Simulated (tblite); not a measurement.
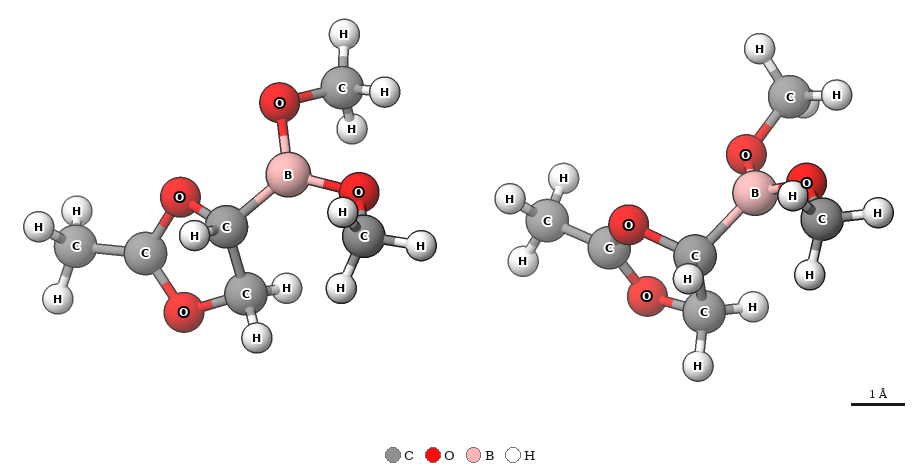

Two geometries of C6H12BO4 (charge +1), drawn at one scale. One is the start of a relaxation, the other its converged end. Style: ball-and-stick. Shown at a tilt.

All numbers below come from GFN2-xTB geometry optimisation, gas phase (tblite). 

Which of the two is the end point?

Answer. The right one is the relaxed one. The energy falls by 2.370 eV in 157 geometry steps. The atom that moves furthest after the best rigid fit is an O atom (1.21 Å). By element the largest moves are O 1.21 Å, H 1.07 Å, C 0.60 Å, B 0.39 Å. Near-neighbour distances that change, for instance: B–O 1.480 → 1.337 Å, B–O 1.447 → 1.323 Å, C–O 1.380 → 1.269 Å, B–C 1.555 → 1.661 Å. Bond angles that change, for instance: C–O–B 105.3° → 124.2°, B–O–C 114.8° → 130.0°, O–B–O 114.9° → 123.8°. Groups turn about C–O by about 70°, B–C by about 65°, C–O by about 45°. Cost: 1.7 s on 1 thread of Intel(R) Xeon(R) Platinum 8488C, with other jobs on the host.
